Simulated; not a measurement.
# Zn2GaO2: what a guessed cell relaxes into, part 2 of 3

Aim: relax a trial structure of Zn2GaO2 and see where it ends.

DFT PBE, scalar-relativistic, plane waves, PAW. The steps go on from the part before.

## 4. Rough relaxation on the coarse mesh

The input, input.yaml:

```yaml
crystal:
  lattice:
    - [3.83965475, 0.0, 0.0]
    - [0.0, 3.83965475, 0.0]
    - [0.0, 0.0, 4.56692841]
  atoms:
    - { symbol: Zn, position: [0.0, 0.5, 0.0] }
    - { symbol: Zn, position: [0.5, 0.0, 0.0] }
    - { symbol: Ga, position: [0.0, 0.0, 0.5] }
    - { symbol: O, position: [0.5, 0.5, 0.5] }
    - { symbol: O, position: [0.0, 0.0, 0.0] }
basis:
  ecutwfc: 420
kpoints:
  mp_grid: { grid: [4, 4, 4] }
hamiltonian:
  xc: pbe
scf:
  occupations: { method: gaussian, width: 0.1 }
  lower_state_search: "off"
output:
  forces: true
  stress: true
  eigenvalues: true
relax:
  adjacent_minimum: "off"
  f_tol: 0.04
  max_steps: 70
  cell: { stress_tol: 0.4 }
```

On the command line:

```
$ dft run input.yaml --threads 1 --pin off --max-ram 2560MiB --backend cpu --events-out ev --progress --plain --runs-dir out
```

Standard output:

```text
Warning: RAYON_NUM_THREADS=1 ignored (pool sized by the plan → 1); use --threads N
Engine: dft, aarch64-unknown-linux-gnu
Pseudopotentials: kind: paw
Pseudopotential: Zn, paw, valence charge 12, recommended cutoff 420 eV (normal), Zn.paw
Pseudopotential: Ga, paw, valence charge 13, recommended cutoff 420 eV (normal), Ga.paw
Pseudopotential: O, paw, valence charge 6, recommended cutoff 420 eV (normal), O.paw
Functional definition: PBE
  parameter kappa = 0.804
  parameter beta = 0.06672455060314922
  exchange = pbe_x(kappa = kappa, mu = beta*pi^2/3)
  correlation = pbe_c(beta = beta)
Crystal: 5 atoms, lattice volume = 67.330 Å³
Basis set: ecut = 420 eV, 1319 PW (Γ), exchange–correlation on 54×54×64 points (8 copies of the dense FFT grid, shifted against one another)
Bands: 30, of which v1, the nominal top of the filled ones, is band 25 counted from 1 (24 counted from 0)
Symmetry: 16 space group operations
Space group: P4/mmm (ITA 123), of the structure as read, at distance tolerance 4.1e-5 Å
k-points: 18 of 64
Non-local potential: Zn, projectors of the file, l = 0: 2, l = 1: 2, l = 2: 3, l = 3: 1
Non-local potential: Ga, projectors of the file, l = 0: 2, l = 1: 2, l = 2: 3, l = 3: 1
Non-local potential: O, projectors of the file, l = 0: 2, l = 1: 2, l = 2: 1
PAW form: soft (Blöchl's): semilocal exchange-correlation on the pseudo side does not see the compensation charge
PAW one-centre angular grid: Zn, 590 points (default); XC on 64 Gauss nodes
PAW one-centre angular grid: Ga, 590 points (default); XC on 64 Gauss nodes
PAW one-centre angular grid: O, 110 points (default); XC on 64 Gauss nodes
Initial density: superposition of atomic densities (neutral atoms: chi_scale 0, normalization atom), corrected by the library's trained network
Initial wavefunctions: pseudopotential atomic-orbital guess
Functional: x = pbe(κ = 0.804, μ = 0.2195149727645171), c = pbe(β = 0.06672455060314922)
SCF iter   1: F=—  HF=-11550.987785 eV  |F-HF|=—  |Δ(HF+E_count)|=         —  Δρ=6.78e-3  dr2=4.15e-2  ethr=1.77e-3  ⟨swp⟩=5.7  Hψ=2125  notcnv=0
preconditioner: auto → Kerker (q_TF=auto, 2.588 Å⁻¹)  [metal: Δε(μ)=0.087 eV  Ē_g=12.450 eV  σ=0.100 eV  W_gap=0.43  n_scr=18 (ndim 8)  ℏωp=31.7 eV  f_vac=0.000  D(μ)=2.34/eV (n_scr^D=18)]
SCF iter   2: F=—  HF=-11550.983018 eV  |F-HF|=—  |Δ(HF+E_count)|=   4.77e-3  Δρ=3.52e-3  dr2=1.50e-2  ethr=8.47e-5  ⟨swp⟩=1.0  Hψ=684  notcnv=0
SCF iter   3: F=—  HF=-11550.980482 eV  |F-HF|=—  |Δ(HF+E_count)|=   2.54e-3  Δρ=1.47e-3  dr2=2.87e-3  ethr=3.07e-5  ⟨swp⟩=2.8  Hψ=975  notcnv=0  defer=1
SCF iter   4: F=—  HF=-11550.979748 eV  |F-HF|=—  |Δ(HF+E_count)|=   7.34e-4  Δρ=8.61e-4  dr2=6.36e-4  ethr=5.86e-6  ⟨swp⟩=2.0  Hψ=900  notcnv=0  defer=1
SCF iter   5: F=—  HF=-11550.979569 eV  |F-HF|=—  |Δ(HF+E_count)|=   1.79e-4  Δρ=2.68e-4  dr2=5.57e-5  ethr=1.30e-6  ⟨swp⟩=2.0  Hψ=838  notcnv=0  defer=1
SCF iter   6: F=—  HF=-11550.979429 eV  |F-HF|=—  |Δ(HF+E_count)|=   1.40e-4  Δρ=1.61e-4  dr2=1.19e-5  ethr=1.14e-7  ⟨swp⟩=2.0  Hψ=922  notcnv=0  defer=1
SCF iter   7: F=—  HF=-11550.979424 eV  |F-HF|=—  |Δ(HF+E_count)|=   4.81e-6  Δρ=5.57e-5  dr2=2.71e-6  ethr=2.43e-8  ⟨swp⟩=2.1  Hψ=924  notcnv=0  defer=1
SCF iter   8: F=—  HF=-11550.979424 eV  |F-HF|=—  |Δ(HF+E_count)|=   2.67e-7  Δρ=1.82e-5  dr2=2.43e-7  ethr=5.54e-9  ⟨swp⟩=2.7  Hψ=976  notcnv=0  defer=1
SCF iter   9: F=-11550.979424 eV  HF=-11550.979424 eV  |F-HF|=2.29e-9  |Δ(HF+E_count)|=   3.70e-9  Δρ=3.63e-6  dr2=8.99e-9  ethr=2.04e-10  ⟨swp⟩=7.5  Hψ=2257  notcnv=0
SCF 1 converged in 9 iterations: F = -11550.979424 eV  dr2 = 8.99e-9
relax step   1: F+E_penalty+E_count = -11550.97942401 eV  Δ(F+E_penalty+E_count) = +0.000e0 eV  max|allowed force component| = 2.317e-28 eV/Å  Δτ_max = 0.0000 Å  P = +11.367 GPa  Ω = 67.330 Å³  (9 SCF iters, dr2 threshold 1.00e-7 eV, accepted)
Crystal: 5 atoms, lattice volume = 72.944 Å³
Basis set: ecut = 420 eV, 1417 PW (Γ), exchange–correlation on 54×54×64 points (8 copies of the dense FFT grid, shifted against one another)
Initial density: handed on by an earlier stage of this run
Initial wavefunctions: those handed on with the density
iter 1 solved again at ethr=9.46e-5 eV; its pass at ethr=3.10e-3 eV (dr2=4.63e-2 eV) is discarded
SCF iter   1: F=—  HF=-11551.234840 eV  |F-HF|=—  |Δ(HF+E_count)|=         —  Δρ=7.58e-3  dr2=4.58e-2  ethr=9.46e-5  ⟨swp⟩=1.8  Hψ=2947  notcnv=0
preconditioner: auto → Kerker (q_TF=auto, 2.553 Å⁻¹)  [metal: Δε(μ)=0.096 eV  Ē_g=12.092 eV  σ=0.100 eV  W_gap=0.43  n_scr=18 (ndim 8)  ℏωp=30.4 eV  f_vac=0.000  D(μ)=1.67/eV (n_scr^D=6)]
SCF iter   2: F=—  HF=-11551.229777 eV  |F-HF|=—  |Δ(HF+E_count)|=   5.06e-3  Δρ=3.47e-3  dr2=1.04e-2  ethr=9.35e-5  ⟨swp⟩=1.0  Hψ=540  notcnv=0
SCF iter   3: F=—  HF=-11551.228687 eV  |F-HF|=—  |Δ(HF+E_count)|=   1.09e-3  Δρ=1.41e-3  dr2=1.40e-3  ethr=2.12e-5  ⟨swp⟩=2.1  Hψ=778  notcnv=0
SCF iter   4: F=—  HF=-11551.228093 eV  |F-HF|=—  |Δ(HF+E_count)|=   5.93e-4  Δρ=5.31e-4  dr2=3.07e-4  ethr=2.85e-6  ⟨swp⟩=2.1  Hψ=931  notcnv=0
SCF iter   5: F=—  HF=-11551.228055 eV  |F-HF|=—  |Δ(HF+E_count)|=   3.82e-5  Δρ=1.62e-4  dr2=2.47e-5  ethr=6.26e-7  ⟨swp⟩=2.6  Hψ=955  notcnv=0
SCF iter   6: F=—  HF=-11551.228051 eV  |F-HF|=—  |Δ(HF+E_count)|=   4.28e-6  Δρ=6.23e-5  dr2=6.53e-6  ethr=5.04e-8  ⟨swp⟩=2.6  Hψ=993  notcnv=0
SCF iter   7: F=—  HF=-11551.228050 eV  |F-HF|=—  |Δ(HF+E_count)|=   8.39e-7  Δρ=5.24e-5  dr2=1.47e-6  ethr=1.33e-8  ⟨swp⟩=2.0  Hψ=941  notcnv=0
SCF iter   8: F=-11551.228050 eV  HF=-11551.228050 eV  |F-HF|=4.84e-8  |Δ(HF+E_count)|=   5.61e-7  Δρ=1.35e-5  dr2=1.41e-7  ethr=1.02e-9  ⟨swp⟩=6.4  Hψ=2509  notcnv=0
SCF 2 converged in 8 iterations: F = -11551.228050 eV  dr2 = 1.41e-7
relax step   2: F+E_penalty+E_count = -11551.22804953 eV  Δ(F+E_penalty+E_count) = -2.486e-1 eV  max|allowed force component| = 1.282e-30 eV/Å  Δτ_max = 0.0000 Å  P = +3.452 GPa  Ω = 72.944 Å³  energy of the carried Pulay correction = -1.490e-2 eV  (8 SCF iters, dr2 threshold 5.00e-7 eV, accepted)
Crystal: 5 atoms, lattice volume = 75.964 Å³
Basis set: ecut = 420 eV, 1521 PW (Γ), exchange–correlation on 54×54×64 points (8 copies of the dense FFT grid, shifted against one another)
iter 1 solved again at ethr=2.35e-5 eV; its pass at ethr=3.10e-3 eV (dr2=1.15e-2 eV) is discarded
SCF iter   1: F=—  HF=-11551.266158 eV  |F-HF|=—  |Δ(HF+E_count)|=         —  Δρ=3.50e-3  dr2=1.16e-2  ethr=2.35e-5  ⟨swp⟩=1.4  Hψ=3106  notcnv=0
preconditioner: auto → Kerker (q_TF=auto, 2.536 Å⁻¹)  [metal: Δε(μ)=0.058 eV  Ē_g=11.966 eV  σ=0.100 eV  W_gap=0.32  n_scr=18 (ndim 8)  ℏωp=29.8 eV  f_vac=0.000  D(μ)=2.42/eV (n_scr^D=18)]
SCF iter   2: F=—  HF=-11551.264751 eV  |F-HF|=—  |Δ(HF+E_count)|=   1.41e-3  Δρ=1.75e-3  dr2=3.46e-3  ethr=2.35e-5  ⟨swp⟩=1.0  Hψ=540  notcnv=0
SCF iter   3: F=—  HF=-11551.264249 eV  |F-HF|=—  |Δ(HF+E_count)|=   5.02e-4  Δρ=6.64e-4  dr2=4.05e-4  ethr=7.07e-6  ⟨swp⟩=2.2  Hψ=882  notcnv=0
SCF iter   4: F=—  HF=-11551.264213 eV  |F-HF|=—  |Δ(HF+E_count)|=   3.59e-5  Δρ=3.60e-4  dr2=2.00e-4  ethr=8.28e-7  ⟨swp⟩=2.0  Hψ=922  notcnv=0
SCF iter   5: F=—  HF=-11551.264185 eV  |F-HF|=—  |Δ(HF+E_count)|=   2.80e-5  Δρ=1.64e-4  dr2=1.75e-5  ethr=4.07e-7  ⟨swp⟩=2.3  Hψ=919  notcnv=0
SCF iter   6: F=—  HF=-11551.264175 eV  |F-HF|=—  |Δ(HF+E_count)|=   1.02e-5  Δρ=8.65e-5  dr2=4.52e-6  ethr=3.57e-8  ⟨swp⟩=2.0  Hψ=847  notcnv=0
SCF iter   7: F=—  HF=-11551.264175 eV  |F-HF|=—  |Δ(HF+E_count)|=   1.63e-7  Δρ=3.10e-5  dr2=1.00e-6  ethr=9.21e-9  ⟨swp⟩=2.0  Hψ=964  notcnv=0
SCF iter   8: F=-11551.264175 eV  HF=-11551.264175 eV  |F-HF|=1.68e-8  |Δ(HF+E_count)|=   1.20e-7  Δρ=7.05e-6  dr2=5.46e-8  ethr=1.02e-9  ⟨swp⟩=5.1  Hψ=2251  notcnv=0
SCF 3 converged in 8 iterations: F = -11551.264175 eV  dr2 = 5.46e-8
relax step   3: F+E_penalty+E_count = -11551.26417462 eV  Δ(F+E_penalty+E_count) = -3.613e-2 eV  max|allowed force component| = 4.765e-30 eV/Å  Δτ_max = 0.0000 Å  P = +0.466 GPa  Ω = 75.964 Å³  energy of the carried Pulay correction = -2.243e-2 eV  (8 SCF iters, dr2 threshold 5.00e-7 eV, accepted)
[... 11 lines left out ...]
relax step   4: F+E_penalty+E_count = -11551.26674341 eV  Δ(F+E_penalty+E_count) = -2.569e-3 eV  max|allowed force component| = 9.182e-29 eV/Å  Δτ_max = 0.0000 Å  P = -0.189 GPa  Ω = 76.879 Å³  energy of the carried Pulay correction = -2.465e-2 eV  (7 SCF iters, dr2 threshold 5.00e-7 eV, accepted)
[... 12 lines left out ...]
relax step   5: F+E_penalty+E_count = -11551.26863879 eV  Δ(F+E_penalty+E_count) = -1.895e-3 eV  max|allowed force component| = 1.830e-29 eV/Å  Δτ_max = 0.0000 Å  P = -0.008 GPa  Ω = 77.014 Å³  energy of the carried Pulay correction = -2.498e-2 eV  (7 SCF iters, dr2 threshold 5.00e-7 eV, accepted)
[... 13 lines left out ...]
relax step   6: F+E_penalty+E_count = -11551.33266145 eV  Δ(F+E_penalty+E_count) = -6.402e-2 eV  max|allowed force component| = 4.978e-29 eV/Å  Δτ_max = 0.0000 Å  P = +1.091 GPa  Ω = 77.014 Å³  stress off target by 2.00e0 GPa  SCF on the basis re-selected at this cell (its energy is not comparable with the rows above)  (8 SCF iters)
[... 13 lines left out ...]
relax step   7: F+E_penalty+E_count = -11551.34438602 eV  Δ(F+E_penalty+E_count) = -1.172e-2 eV  max|allowed force component| = 4.366e-30 eV/Å  Δτ_max = 0.0000 Å  P = +0.163 GPa  Ω = 78.936 Å³  energy of the carried Pulay correction = -5.504e-3 eV  (7 SCF iters, dr2 threshold 5.00e-7 eV, accepted)
[... 11 lines left out ...]
relax step   8: F+E_penalty+E_count = -11551.34373293 eV  Δ(F+E_penalty+E_count) = +6.531e-4 eV  max|allowed force component| = 9.151e-30 eV/Å  Δτ_max = 0.0000 Å  P = +0.005 GPa  Ω = 79.648 Å³  energy of the carried Pulay correction = -7.814e-3 eV  (6 SCF iters, dr2 threshold 5.00e-7 eV, accepted)
iter 1 solved again at ethr=3.35e-7 eV; its pass at ethr=3.10e-3 eV (dr2=1.64e-4 eV) is discarded
SCF iter   1: F=—  HF=-11551.351611 eV  |F-HF|=—  |Δ(HF+E_count)|=         —  Δρ=6.79e-4  dr2=3.00e-5  ethr=3.35e-7  ⟨swp⟩=3.0  Hψ=3486  notcnv=0
preconditioner: auto → Resta (q_TF=auto, 2.516 Å⁻¹)  ε∞=7.0  [insulator: Δε(μ)=0.111 eV  Ē_g=11.900 eV  σ=0.100 eV  W_gap=0.54  n_scr=20 (ndim 8)  ℏωp=29.1 eV  f_vac=0.000  D(μ)=2.79/eV (n_scr^D=20)  ε∞_Penn≈7.0]
SCF iter   2: F=—  HF=-11551.353651 eV  |F-HF|=—  |Δ(HF+E_count)|=   2.04e-3  Δρ=3.40e-4  dr2=6.27e-6  ethr=6.11e-8  ⟨swp⟩=2.0  Hψ=983  notcnv=0
SCF iter   3: F=—  HF=-11551.354306 eV  |F-HF|=—  |Δ(HF+E_count)|=   6.55e-4  Δρ=7.18e-5  dr2=5.70e-7  ethr=1.28e-8  ⟨swp⟩=2.0  Hψ=983  notcnv=0
SCF iter   4: F=—  HF=-11551.354321 eV  |F-HF|=—  |Δ(HF+E_count)|=   1.48e-5  Δρ=2.46e-5  dr2=2.02e-7  ethr=1.16e-9  ⟨swp⟩=2.0  Hψ=941  notcnv=0
SCF iter   5: F=—  HF=-11551.354322 eV  |F-HF|=—  |Δ(HF+E_count)|=   1.34e-6  Δρ=6.16e-6  dr2=1.57e-8  ethr=4.12e-10  ⟨swp⟩=2.0  Hψ=814  notcnv=0
SCF iter   6: F=-11551.354322 eV  HF=-11551.354322 eV  |F-HF|=5.40e-10  |Δ(HF+E_count)|=   6.51e-8  Δρ=1.87e-6  dr2=2.53e-9  ethr=6.53e-12  ⟨swp⟩=4.4  Hψ=1989  notcnv=0
SCF 9 converged in 6 iterations: F = -11551.354322 eV  dr2 = 2.53e-9
relax step   9: F+E_penalty+E_count = -11551.35432208 eV  Δ(F+E_penalty+E_count) = -1.059e-2 eV  max|allowed force component| = 3.124e-29 eV/Å  Δτ_max = 0.0000 Å  P = +0.076 GPa  Ω = 79.648 Å³  stress off target by 2.44e-1 GPa  SCF on the basis re-selected at this cell (its energy is not comparable with the rows above)  (6 SCF iters)
basis re-selected at this cell: Δ(F+E_penalty+E_count) = -1.059e-2 eV, ΔP = +0.071 GPa vs the last step (what re-selecting the basis moved, of the pressure what is left beyond the Pulay correction that the steps carried, after the strain that the cell walked since its last selection, with what the two solves' SCF thresholds leave and, on support functions, any second-order correction that the steps lacked; it is no measure of the basis error at this ecutwfc). This SCF's stress stands 2.44e-1 GPa from its target on what of the cell is left free (relax.cell.stress_tol is 4.00e-1 GPa) and its largest allowed force component is 3.12e-29 eV/Å (relax.f_tol is 4.00e-2 eV/Å): within both
SCF converged after 6 iterations
Free energy (F): -11551.354322 eV
Harris-Foulkes:  -11551.354322 eV  (|F-HF|=5.40e-10)
Internal energy: -11551.340410 eV  (E = F + TS)
E sigma→0 (E₀):  -11551.347366 eV
Entropy (-TS):   -0.013912 eV (-2.782 meV/atom)
Fermi energy:    6.997982 eV
--- Per-component energies (eV) ---
  E_band       = -87.926660
  E_kinetic    = 716.906926
  E_local      = -6325.066351  (includes V_loc(G=0)·N_el)
  E_nonlocal   = 1749.743109
  E_hartree    = 2692.640336
  E_xc         = -486.838186
  E_vxc        = -343.965549  (∫ρ·V_xc dr)
  E_paw        = -5956.801555  (= ΣΔE_a)
  E_vpaw       = -1270.832063  (= ΣTr[D̂ρ^β])
  E_aug_tail   = 0.003820  (compensation charges beyond the density's cutoff)
  E_ewald      = -3941.928508
  E_smearing   = -0.013912  (= −TS)
  E_closure    = -0.000000  (closes the sum)
  Σ components = -11551.354322   (vs F -11551.354322, Δ=0.00e0)
--- Forces (eV/Å), atoms counted from 1 ---
  atom   1  Zn    -0.00000000     0.00000000     0.00000000
  atom   2  Zn    -0.00000000     0.00000000     0.00000000
  atom   3  Ga     0.00000000     0.00000000     0.00000000
  atom   4  O     -0.00000000    -0.00000000     0.00000000
  atom   5  O      0.00000000     0.00000000     0.00000000
  max |Σ_I F_I| component: 9.62e-29 eV/Å
--- Stress (GPa, compression-positive) ---
       -0.007519       0.000000      -0.000000
        0.000000      -0.007519      -0.000000
       -0.000000      -0.000000       0.243512
  P = ⅓ Tr σ = 0.0762 GPa (0.762 kbar)
--- Band table (eV; the first three rows and the last of 18) ---
  k-point 0: bands = ["-13.9996", "-9.0614", "-7.3983", "-7.3983", "-7.3729", "-7.3400", "-7.3005", "-1.2820", "-1.1462", "-0.8230", "-0.8230", "-0.5159", "-0.5154", "-0.4987", "-0.4987", "-0.4337", "-0.1206", "0.0980", "0.0980", "0.7423", "2.1811", "5.0603", "5.1444", "5.3262", "5.3262", "9.4118", "10.0326", "12.2651", "12.2651", "14.2295"]
  k-point 1: bands = ["-13.9926", "-9.0602", "-7.3989", "-7.3989", "-7.3934", "-7.3397", "-7.3005", "-1.2820", "-1.1526", "-0.8301", "-0.8301", "-0.5133", "-0.5051", "-0.4996", "-0.4996", "-0.4336", "-0.1206", "0.1139", "0.1139", "0.3551", "2.6299", "4.5107", "5.3325", "5.3325", "6.1738", "9.5644", "10.0258", "12.3455", "12.3455", "13.3898"]
  k-point 2: bands = ["-13.9856", "-9.0589", "-7.4138", "-7.3995", "-7.3995", "-7.3395", "-7.3004", "-1.2820", "-1.1596", "-0.8370", "-0.8370", "-0.5111", "-0.5004", "-0.5004", "-0.4778", "-0.4335", "-0.1207", "0.0714", "0.1297", "0.1297", "2.8720", "4.5508", "5.3388", "5.3388", "6.6838", "9.7570", "10.8650", "11.4577", "12.6232", "12.6232"]
  k-point 17: bands = ["-13.5197", "-8.9522", "-7.4286", "-7.4108", "-7.4108", "-7.3043", "-7.2223", "-3.0471", "-3.0471", "-1.7469", "-0.8684", "-0.8480", "-0.8480", "-0.4776", "-0.4776", "-0.4655", "-0.4564", "1.7393", "1.7393", "2.0030", "3.9627", "3.9627", "4.3457", "5.3072", "7.5314", "9.7116", "9.8367", "9.8367", "9.9896", "9.9896"]
--- Relaxed structure (7 steps of the walk, 7 accepted, 2 SCFs on fresh bases) ---
  F+E_penalty+E_count = -11551.35432208 eV   max|allowed force component| = 3.124e-29 eV/Å   (the final SCF, on the basis selected at the relaxed cell)
  cell:  # Å, volume = 79.6479 Å³
    - [3.892865320883428, -2.499381251670651e-34, 7.725423906675834e-34]
    - [1.2042473303504047e-33, 3.892865320883428, 1.1360823871230233e-35]
    - [1.7836836036390877e-33, 1.3512691290415508e-35, 5.255758874684721]
  atoms:
    - { symbol: Zn, position: [-3.664291466935784e-33, 0.5000000000000001, -4.118284309422008e-37] }
    - { symbol: Zn, position: [0.5000000000000001, -4.878740197853463e-36, -9.060225480728397e-37] }
    - { symbol: Ga, position: [7.186399006438742e-33, 6.779293608262238e-36, 0.5000000000000001] }
    - { symbol: O, position: [0.5000000000000001, 0.5000000000000001, 0.5000000000000001] }
    - { symbol: O, position: [-4.074208508559646e-33, -9.581140388555589e-36, -8.236568618844017e-38] }
```

Wall time 30 s (1 thread of Arm Neoverse V1, shared host); peak memory 0.37 GiB.

The steps of the relaxation:

| step | energy from step 1 (eV/cell) | largest force component (eV/Å) | pressure (GPa) | volume (Å³) |
| --- | --- | --- | --- | --- |
| 1 | 0.0000 | 0.0000 | 11.37 | 67.33 |
| 2 | -0.2486 | 0.0000 | 3.45 | 72.94 |
| 3 | -0.2848 | 0.0000 | 0.47 | 75.96 |
| 4 | -0.2873 | 0.0000 | -0.19 | 76.88 |
| 5 | -0.2892 | 0.0000 | -0.01 | 77.01 |
| 6 | -0.3532 | 0.0000 | 1.09 | 77.01 |
| 7 | -0.3650 | 0.0000 | 0.16 | 78.94 |
| 8 | -0.3643 | 0.0000 | 0.00 | 79.65 |
| 9 | -0.3749 | 0.0000 | 0.08 | 79.65 |

Step 1 is the start. Steps 6, 9 each repeat the geometry before them on a plane-wave basis chosen anew, so the energy can jump there without any move.

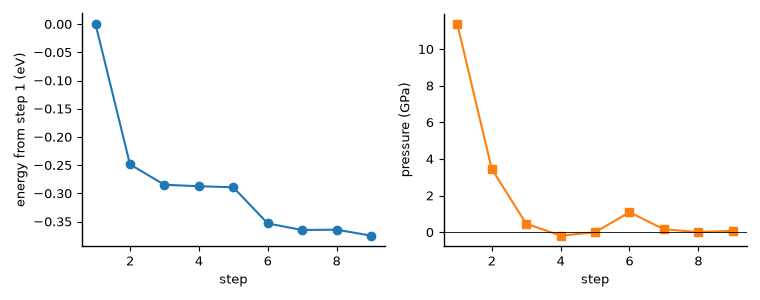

Energy and pressure along the relaxation.

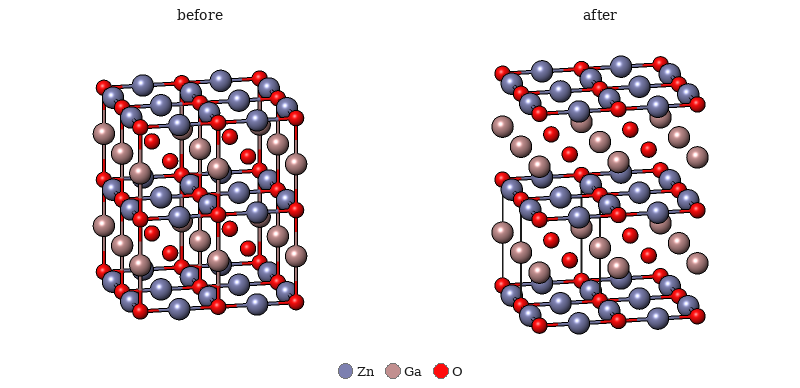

The structure before (left) and after (right) the relaxation, drawn at the same scale.

|  | before | after | change |
| --- | --- | --- | --- |
| a (Å) | 3.840 | 3.893 | +1.4 % |
| b (Å) | 3.840 | 3.893 | +1.4 % |
| c (Å) | 4.567 | 5.256 | +15.1 % |
| volume (Å³/atom) | 13.47 | 15.93 | +18.3 % |
| shortest distance (Å) | 1.920 | 1.946 | +1.4 % |
| space group (0.01 Å) | P4/mmm | P4/mmm | same |

Forces and stress were held to the start's 16 operations: a distortion of lower symmetry was not tested.

## 5. Spin check on a coarse mesh

The input, input.yaml:

```yaml
crystal:
  lattice:
    - [3.8928653209, 0.0, 0.0]
    - [0.0, 3.8928653209, 0.0]
    - [0.0, 0.0, 5.2557588747]
  atoms:
    - { symbol: Zn, position: [0.0, 0.5, 0.0] }
    - { symbol: Zn, position: [0.5, 0.0, 0.0] }
    - { symbol: Ga, position: [0.0, 0.0, 0.5] }
    - { symbol: O, position: [0.5, 0.5, 0.5], spin: 1.0 }
    - { symbol: O, position: [0.0, 0.0, 0.0], spin: 1.0 }
basis:
  ecutwfc: 420
kpoints:
  mp_grid: { grid: [4, 4, 4] }
hamiltonian:
  xc: pbe
scf:
  occupations: { method: gaussian, width: 0.1 }
  lower_state_search: "off"
output:
  forces: true
  stress: true
  eigenvalues: true
  populations: true
magnetization:
  spin_polarized: true
```

On the command line:

```
$ dft run input.yaml --threads 1 --pin off --max-ram 2560MiB --backend cpu --events-out ev --progress --plain --runs-dir out
```

Standard output, cut to the lines that bear on the results:

```text
[...]
SCF converged after 23 iterations
Magnetization: 0.0000 μB (24.5000 up, 24.5000 down)
Absolute magnetization: 0.0000 μB (∫|ρ↑−ρ↓|, with the PAW one-centre terms)
Spin contamination: 0.0000 ħ² per cell (⟨S²⟩ above its minimum at these occupations)
[...]
        0.000000      -0.007496       0.000000
        0.000000       0.000000       0.243524
  P = ⅓ Tr σ = 0.0762 GPa (0.762 kbar)
--- Band table (eV; the first three rows and the last of 36) ---
[...]
--- Löwdin populations: 5 sites ---
  site symbol       q [e]    m [muB]
     0     Zn     10.8255     0.0000
     1     Zn     10.8255     0.0000
     2     Ga     13.0417    -0.0000
     3      O      6.7372     0.0000
     4      O      7.0793     0.0000
  spilling = 0.010018 (of n_electrons = 49.000000)
```

It took 15 s on 1 thread of Arm Neoverse V1, shared host; peak memory 0.39 GiB.

Per atom:

| atom | Löwdin electrons |
| --- | --- |
| Zn1 | 10.83 |
| Zn2 | 10.83 |
| Ga3 | 13.04 |
| O4 | 6.74 |
| O5 | 7.08 |

The Löwdin counts miss 0.49 of the 49 electrons, which the atomic orbitals do not span, so they are no charges.

The same cell is solved with trial moments on O. The largest site moment that stays is 0.00 μB and the cell's total 0.00 μB. The workflow keeps spin only above 0.25 μB on a site, so the next run goes without spin.

[end of part 2 of 3]
